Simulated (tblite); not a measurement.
## Run report: C5H17NSi2, geometry relaxation (part 1 of 2)

System: C5H17NSi2, SMILES CCN([SiH2][SiH3])C(C)C.
Method: GFN2-xTB geometry optimisation, gas phase (tblite 0.8.0).

It belongs to a series of runs on one base structure; here: H2 added to a C-C multiple bond.

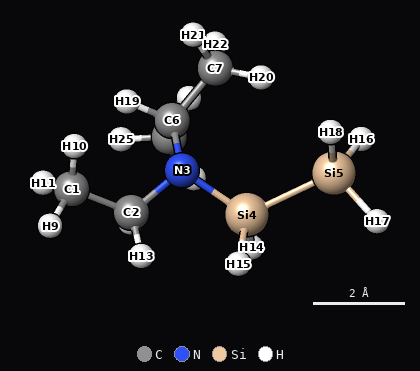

**Figure 1.** The structure as given in the input (ball-and-stick view, seen at a tilt; atoms are numbered from 1 in the order of the input). Bond lengths as drawn: C–C 1.49 to 1.52 Å, C–H 1.08 to 1.14 Å, C–N 1.42 to 1.49 Å, H–Si 1.46 to 1.50 Å, N–Si 1.75 Å and Si–Si 2.20 Å.

### Key numbers

- outcome: converged
- total energy: −701.4256 eV
- hardware: 1 CPU thread, shared host
- wall time: 3.6 s
- peak memory: 0.18 GiB

### Input file
```
{"job": {"kind": "relax", "xc": "GFN2-xTB", "basis": "xTB"}, "charge": 0, "multiplicity": 1}
C     -2.230100    -1.586300     0.784700
C     -1.056500    -1.460000    -0.129300
N     -0.017500    -0.537000     0.405600
Si     1.407300    -0.896500    -0.539800
Si     3.273200     0.138100    -0.016100
C     -0.624100     0.742100     0.321400
C      0.168000     1.912100     0.837800
C     -1.100400     1.120700    -1.070000
H     -2.383900    -2.692200     0.959000
H     -2.103800    -1.055500     1.759700
H     -3.126900    -1.208600     0.230300
H     -1.388900    -1.134600    -1.139200
H     -0.572000    -2.455600    -0.257400
H      1.189300    -0.872300    -2.002700
H      1.679600    -2.340100    -0.243500
H      3.393400     1.470100    -0.672900
H      4.424300    -0.688500    -0.448000
H      3.445700     0.343700     1.422400
H     -1.549500     0.718200     0.939700
H      1.244400     1.861700     0.778700
H     -0.161000     2.065100     1.916700
H     -0.207300     2.824200     0.328500
H     -0.551700     0.605800    -1.861800
H     -0.966500     2.215500    -1.159100
H     -2.196100     0.934200    -1.135800
```

The first line tells a small driver script what to run in tblite; the rest is the geometry in Å.

Run as:
```bash
OMP_NUM_THREADS=1 python <driver script> task.json out
```

### Output
```
step      E/eV     max force
  0    -700.03204    2.578
  1    -700.36277    1.032
  2    -700.46290    0.797
  3    -700.54565    0.684
  4    -700.62578    0.635
  5    -700.69316    0.695
  6    -700.73944    0.532
  7    -700.77099    0.412
  8    -700.79717    0.355
  9    -700.82270    0.393
 10    -700.84973    0.421
 11    -700.87563    0.416
 12    -700.89892    0.349
 13    -700.92179    0.365
 14    -700.94487    0.322
 15    -700.96366    0.308
 16    -700.97710    0.278
 17    -700.98856    0.214
 18    -701.00035    0.204
 19    -701.01362    0.232
 20    -701.02748    0.246
 21    -701.04005    0.244
 22    -701.05107    0.217
 23    -701.06118    0.184
 24    -701.07023    0.206
 25    -701.07811    0.221
 26    -701.08556    0.220
 27    -701.09386    0.218
 28    -701.10415    0.250
 29    -701.11660    0.220
 30    -701.13070    0.252
 31    -701.14658    0.314
 32    -701.16429    0.360
 33    -701.18204    0.333
 34    -701.19755    0.275
 35    -701.19313    0.456
 36    -701.21740    0.339
 37    -701.22553    0.239
 38    -701.24225    0.159
 39    -701.24882    0.164
 40    -701.25777    0.170
 41    -701.26419    0.188
 42    -701.27095    0.172
 43    -701.27597    0.201
 44    -701.28070    0.209
 45    -701.28468    0.132
 46    -701.28947    0.122
 47    -701.29159    0.099
 48    -701.29541    0.114
 49    -701.29785    0.095
 50    -701.30029    0.107
 51    -701.30198    0.088
 52    -701.30349    0.095
 53    -701.30497    0.088
 54    -701.30658    0.092
 55    -701.30828    0.093
 56    -701.30985    0.072
 57    -701.31109    0.065
 58    -701.31204    0.072
 59    -701.31297    0.071
 60    -701.31403    0.064
 61    -701.31521    0.070
 62    -701.31628    0.080
 63    -701.31719    0.093
 64    -701.31806    0.092
 65    -701.31897    0.080
 66    -701.31988    0.070
 67    -701.32075    0.063
 68    -701.32149    0.053
 69    -701.32213    0.054
 70    -701.32278    0.063
 71    -701.32363    0.076
 72    -701.32478    0.068
 73    -701.32614    0.071
 74    -701.32745    0.074
 75    -701.32868    0.087
 76    -701.33004    0.093
 77    -701.33204    0.088
 78    -701.33472    0.093
 79    -701.33741    0.106
 80    -701.33953    0.118
 81    -701.34188    0.147
 82    -701.34447    0.160
 83    -701.34843    0.118
 84    -701.35141    0.097
 85    -701.35339    0.115
 86    -701.35501    0.094
 87    -701.35719    0.084
 88    -701.36058    0.105
 89    -701.36243    0.087
 90    -701.36434    0.090
 91    -701.36626    0.097
 92    -701.36863    0.102
 93    -701.37168    0.123
 94    -701.37461    0.128
 95    -701.37722    0.104
 96    -701.37900    0.100
 97    -701.38099    0.087
 98    -701.38307    0.108
 99    -701.38576    0.114
100    -701.38831    0.082
101    -701.39038    0.085
102    -701.39149    0.074
103    -701.39196    0.096
104    -701.39272    0.058
105    -701.39339    0.053
106    -701.39459    0.065
107    -701.39550    0.059
108    -701.39636    0.065
109    -701.39713    0.057
110    -701.39791    0.045
111    -701.39871    0.055
112    -701.39936    0.054
113    -701.39992    0.058
114    -701.40050    0.053
115    -701.40133    0.066
116    -701.40248    0.073
117    -701.40351    0.068
118    -701.40423    0.050
119    -701.40484    0.048
120    -701.40537    0.043
121    -701.40584    0.050
122    -701.40624    0.044
123    -701.40666    0.036
124    -701.40713    0.048
125    -701.40754    0.046
126    -701.40795    0.040
127    -701.40835    0.037
128    -701.40881    0.042
129    -701.40924    0.046
130    -701.40962    0.038
131    -701.40996    0.037
132    -701.41029    0.041
133    -701.41058    0.039
134    -701.41081    0.025
135    -701.41098    0.025
136    -701.41113    0.028
137    -701.41133    0.031
138    -701.41159    0.034
139    -701.41188    0.031
140    -701.41219    0.036
141    -701.41248    0.034
142    -701.41273    0.032
143    -701.41301    0.034
144    -701.41338    0.036
145    -701.41379    0.043
146    -701.41417    0.046
147    -701.41451    0.039
148    -701.41483    0.031
149    -701.41518    0.039
150    -701.41552    0.034
151    -701.41580    0.034
152    -701.41601    0.028
153    -701.41623    0.031
154    -701.41649    0.032
155    -701.41675    0.032
156    -701.41699    0.031
157    -701.41726    0.037
158    -701.41762    0.050
159    -701.41810    0.048
160    -701.41861    0.050
161    -701.41911    0.041
162    -701.41953    0.038
163    -701.41994    0.036
164    -701.42025    0.038
165    -701.42056    0.031
166    -701.42084    0.030
167    -701.42111    0.033
168    -701.42134    0.034
169    -701.42155    0.035
170    -701.42176    0.034
171    -701.42200    0.031
172    -701.42224    0.032
173    -701.42243    0.030
174    -701.42257    0.026
175    -701.42269    0.024
176    -701.42281    0.019
177    -701.42294    0.020
178    -701.42306    0.018
179    -701.42316    0.021
180    -701.42325    0.017
181    -701.42332    0.018
182    -701.42340    0.017
183    -701.42348    0.015
184    -701.42355    0.017
185    -701.42363    0.017
186    -701.42373    0.022
187    -701.42383    0.022
188    -701.42394    0.020
189    -701.42404    0.021
190    -701.42415    0.017
191    -701.42425    0.017
192    -701.42433    0.015
193    -701.42439    0.013
194    -701.42444    0.014
195    -701.42451    0.015
196    -701.42458    0.012
197    -701.42462    0.011
198    -701.42466    0.012
199    -701.42470    0.015
200    -701.42476    0.018
201    -701.42483    0.014
202    -701.42487    0.016
203    -701.42491    0.014
204    -701.42495    0.017
205    -701.42501    0.022
206    -701.42508    0.021
207    -701.42514    0.012
208    -701.42519    0.012
209    -701.42523    0.012
210    -701.42529    0.020
211    -701.42536    0.019
212    -701.42540    0.011
213    -701.42543    0.011
214    -701.42546    0.020
215    -701.42551    0.024
216    -701.42554    0.019
217    -701.42557    0.009
```

### Trajectory as extended XYZ (Å, eV, eV/Å), 9 of the 218 frames kept, from step=0 to step=217
```
25
Properties=species:S:1:pos:R:3:forces:R:3 step=0 energy=-700.03204
C    -2.2301   -1.5863    0.7847   -1.5650  -0.9460   0.4350
C    -1.0565   -1.4600   -0.1293    1.4180  -0.5750  -0.2450
N    -0.0175   -0.5370    0.4056   -0.2590  -1.3610  -1.5700
Si    1.4073   -0.8965   -0.5398   -0.7610  -1.1050   0.0430
Si    3.2732    0.1381   -0.0161    1.5570   1.0650   0.2520
C    -0.6241    0.7421    0.3214   -0.7930   0.9850   0.2780
C     0.1680    1.9121    0.8378   -0.7270   1.3800   2.0530
C    -1.1004    1.1207   -1.0700   -1.0430   0.7660  -0.7250
H    -2.3839   -2.6922    0.9590   -0.1430   1.2700   0.1930
H    -2.1038   -1.0555    1.7597   -0.1420  -0.6390  -0.8870
H    -3.1269   -1.2086    0.2303    0.4820  -0.2320   0.9160
H    -1.3889   -1.1346   -1.1392    0.2780  -0.3580   0.5700
H    -0.5720   -2.4556   -0.2574   -0.3200   0.6180   0.0880
H     1.1893   -0.8723   -2.0027   -0.0270  -0.0710  -0.0330
H     1.6796   -2.3401   -0.2435   -0.2630   0.3300  -0.0830
H     3.3934    1.4701   -0.6729    0.1140  -0.3220   0.1940
H     4.4243   -0.6885   -0.4480   -0.2320   0.2540   0.0620
H     3.4457    0.3437    1.4224    0.0830   0.0830   0.0010
H    -1.5495    0.7182    0.9397    0.4110  -0.0770  -0.0860
H     1.2444    1.8617    0.7787    0.0390  -0.1510  -0.0590
H    -0.1610    2.0651    1.9167    0.9570  -0.1270  -0.9540
H    -0.2073    2.8242    0.3285    0.6340  -0.3900   0.4530
H    -0.5517    0.6058   -1.8618   -0.2390   0.3010   0.0980
H    -0.9665    2.2155   -1.1591   -0.2120  -0.7110  -0.5740
H    -2.1961    0.9342   -1.1358    0.7540   0.0130  -0.4190
25
Properties=species:S:1:pos:R:3:forces:R:3 step=27 energy=-701.09386
C    -2.2840   -1.6276    0.9123    0.1100   0.0070  -0.0650
C    -1.1319   -1.5884   -0.1053   -0.1110  -0.0370  -0.0130
N    -0.1564   -0.5261    0.0962   -0.1100  -0.0550  -0.0110
Si    1.4263   -0.8723   -0.5252   -0.0900   0.0500   0.0670
Si    3.3277    0.2776    0.0609   -0.0030  -0.0230   0.0440
C    -0.7400    0.8055    0.1335    0.0210  -0.1080   0.0050
C     0.2170    1.7578    0.8456   -0.0480  -0.0040  -0.0240
C    -1.1718    1.3263   -1.2550    0.0250   0.0040   0.1090
H    -2.6423   -2.6520    1.0084    0.0160   0.0680  -0.0480
H    -1.9423   -1.3004    1.8932   -0.0050  -0.0030  -0.0720
H    -3.1254   -1.0121    0.5911    0.1210   0.0080   0.1020
H    -1.5531   -1.5269   -1.1188   -0.0440  -0.0190   0.0190
H    -0.5902   -2.5342   -0.0444   -0.0080   0.0490   0.0100
H     1.4151   -0.9126   -1.9985   -0.0240  -0.0870  -0.1980
H     1.6001   -2.2498   -0.0685    0.0410  -0.1990   0.0000
H     3.4927    1.5827   -0.5831   -0.0030   0.0440  -0.0420
H     4.4643   -0.5328   -0.3732    0.0580  -0.0080  -0.0130
H     3.5263    0.5169    1.4885   -0.0190   0.0190   0.0740
H    -1.6459    0.7309    0.7483    0.0240   0.1050  -0.0200
H     1.2323    1.6074    0.4945   -0.0430   0.1950  -0.0440
H     0.2024    1.5707    1.9142    0.0310  -0.0670   0.0760
H    -0.0653    2.7901    0.6776   -0.0700   0.1200   0.0000
H    -0.4979    0.9819   -2.0385   -0.0010   0.0350   0.1260
H    -1.1856    2.4123   -1.2533    0.0520   0.0410  -0.0350
H    -2.1829    0.9993   -1.4913    0.0810  -0.1360  -0.0460
25
Properties=species:S:1:pos:R:3:forces:R:3 step=54 energy=-701.30658
C    -2.2180   -1.6035    1.0378    0.0040  -0.0190  -0.0350
C    -1.1957   -1.5779   -0.0974    0.0420   0.0470  -0.0310
N    -0.1723   -0.5539    0.0290    0.0060   0.0110   0.0160
Si    1.3922   -0.9794   -0.5739   -0.0110   0.0450   0.0180
Si    3.1925    0.2843    0.0910   -0.0130   0.0000   0.0020
C    -0.7008    0.8017    0.0617   -0.0530  -0.0340   0.0260
C     0.2094    1.7652    0.8200    0.0120  -0.0500  -0.0280
C    -1.0194    1.3480   -1.3326    0.0030  -0.0040  -0.0110
H    -2.7837   -2.5271    0.9619   -0.0380  -0.0580   0.0610
H    -1.7208   -1.5709    2.0042    0.0150   0.0080  -0.0280
H    -2.9251   -0.7792    0.9723    0.0230  -0.0190   0.0290
H    -1.7273   -1.4791   -1.0542   -0.0220  -0.0010  -0.0020
H    -0.6797   -2.5396   -0.1142   -0.0490   0.0270  -0.0110
H     1.4108   -1.1211   -2.0532   -0.0200  -0.0070   0.0170
H     1.5535   -2.3547   -0.0665    0.0120   0.0140  -0.0210
H     3.3432    1.5769   -0.5881   -0.0090   0.0020  -0.0130
H     4.4085   -0.4618   -0.2397    0.0210  -0.0110   0.0060
H     3.2770    0.5766    1.5234    0.0040   0.0120   0.0110
H    -1.6395    0.7540    0.6187   -0.0700   0.0150   0.0490
H     1.0277    2.1007    0.1897    0.0320   0.0090   0.0430
H     0.6130    1.2737    1.7012    0.0130   0.0280  -0.0060
H    -0.3580    2.6381    1.1415    0.0220  -0.0440  -0.0530
H    -0.1282    1.3352   -1.9539    0.0490   0.0110  -0.0180
H    -1.3818    2.3696   -1.2537   -0.0110   0.0210  -0.0210
H    -1.7885    0.7483   -1.8158    0.0380  -0.0040  -0.0020
25
Properties=species:S:1:pos:R:3:forces:R:3 step=81 energy=-701.34188
C    -2.1291   -1.6815    1.1438   -0.0140  -0.0100  -0.0290
C    -1.2820   -1.5284   -0.1202    0.0220  -0.0040  -0.0270
N    -0.2226   -0.5456    0.0002    0.0300  -0.0420   0.0370
Si    1.3484   -0.9872   -0.5682   -0.0160  -0.0670  -0.0480
Si    3.1517    0.2806    0.1025   -0.0530  -0.0450  -0.0410
C    -0.7202    0.8185    0.0200    0.0290  -0.0300   0.0090
C     0.1705    1.7465    0.8400   -0.0040   0.0380  -0.0070
C    -0.8992    1.3771   -1.3931   -0.0230   0.0020   0.0350
H    -2.6776   -2.6182    1.0935    0.0260  -0.0490   0.0380
H    -1.4917   -1.6856    2.0241   -0.0170  -0.0130  -0.0110
H    -2.8632   -0.8855    1.2343    0.0470   0.0800   0.0760
H    -1.9416   -1.2774   -0.9597   -0.0230  -0.0220  -0.0660
H    -0.8208   -2.4876   -0.3480    0.0230  -0.0400   0.0020
H     1.3813   -1.1174   -2.0525   -0.0010   0.0140   0.0560
H     1.4682   -2.3796   -0.0901    0.0300   0.0710   0.0080
H     3.3192    1.5155   -0.6734    0.0060   0.0260  -0.0390
H     4.3671   -0.4956   -0.1550    0.0100  -0.0050   0.0380
H     3.2097    0.7103    1.5018    0.0000  -0.0480   0.0130
H    -1.7027    0.7837    0.5045    0.0000   0.0430   0.0000
H     1.0668    2.0152    0.2812   -0.1030  -0.0040   0.1050
H     0.4653    1.2682    1.7725   -0.0470   0.0420  -0.0630
H    -0.3800    2.6583    1.0675    0.0650  -0.0110   0.0250
H     0.0719    1.5260   -1.8558    0.0370  -0.0210  -0.0590
H    -1.4227    2.3266   -1.3584   -0.0330   0.0960  -0.0150
H    -1.4777    0.6873   -2.0023    0.0110  -0.0040  -0.0350
```

Hardware used: one thread of Arm Neoverse N1. The machine was shared with other jobs.
